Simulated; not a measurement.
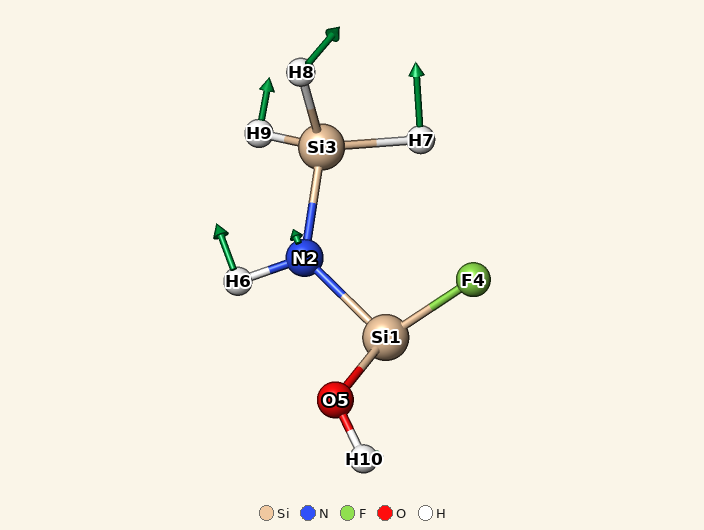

The arrows show one normal mode. State: neutral, doublet. Harmonic vibrations computed with UKS PBE0-D4/def2-TZVP at a stationary point of the same level.

Q: At what wavenumber does it lie?

A: 950 cm⁻¹; it is mode 16 of 24 counted from the lowest.

The PBE0-D4/def2-TZVP vibrational analysis behind this took 70 s (wall time) on one NVIDIA H100 GPU, with 4 threads of AMD EPYC 7R13. Shared host and GPU; development build.
